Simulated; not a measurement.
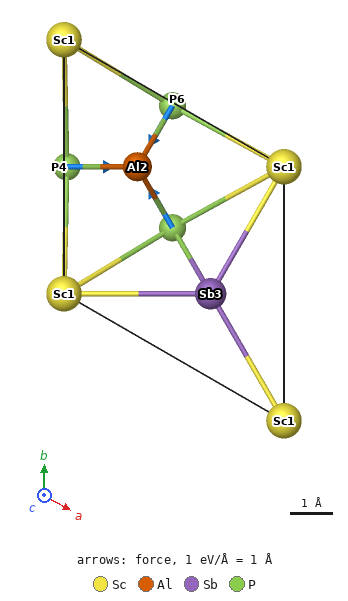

Starting geometry of solid ScAlSbP₃ (a generated structure, set up in P-6m2) (coarse preliminary run) with the computed forces as blue arrows. The picture is a ball-and-stick view of the cell of the calculation, seen along the c axis.

All numbers below come from DFT PBE, scalar-relativistic, plane waves, PAW. Set-up: plane-wave cutoff 420 eV; k-point mesh 3 × 3 × 4; occupations gaussian; smearing width 0.1 eV; no spin polarisation; cell and atoms relaxed; force threshold 0.04 eV/Å; at most 70 steps.

Question: What follows when this structure is relaxed?

Answer: It isn't relaxed: the largest force vector, on P atoms, is 1.17 eV/Å. The atoms end up moving mostly along the starting forces (cosine between the two patterns 1.00). The largest moves relative to the cell, 0.13 Å, are those of P atoms. Al and Sb and Sc stay in place. Cell: a = b 6.185 → 6.086 Å (−1.6 %), c 3.857 → 3.847 Å (−0.3 %). Volume −3.4 %. Some distances before and after: Al–P 2.582 → 2.474 Å, P–Sb 2.676 → 2.744 Å, Sb–Sc 3.571 → 3.514 Å, P–Sc 3.645 → 3.606 Å. Among the angles between lasting bonds that change: Al–P–Al 96.7° → 102.1°, P–Al–P 96.7° → 102.1°, Al–P–Sb 177.8° → 173.5°. The space group stays P-6m2 (No. 187). Over 2 accepted moves (3 points after the start) the energy falls by 0.257 eV per cell of the calculation. Largest force component: 1.2 eV/Å at the start, 0.029 eV/Å at the end. The pressure goes from −1.92 to 0.26 GPa. At 1 point the geometry stayed and the basis and grid were re-selected for the new cell (energy shift of 0.7 meV per cell of the calculation at most each time).

Limits of the set-up: the k-point mesh may be coarse for a cell with partly filled bands.

The PBE cell relaxation behind this (6 atoms in its input) needed 8.3 s of wall time on one thread of Intel Xeon 6975P-C (Granite Rapids), with a peak memory of 0.41 GiB. Launch command: `dft run input.yaml --threads 1 --pin off --max-ram 2560MiB --backend cpu --events-out ev --progress --plain --runs-dir out`. The host was shared, so the time is rough. The program was a development build.
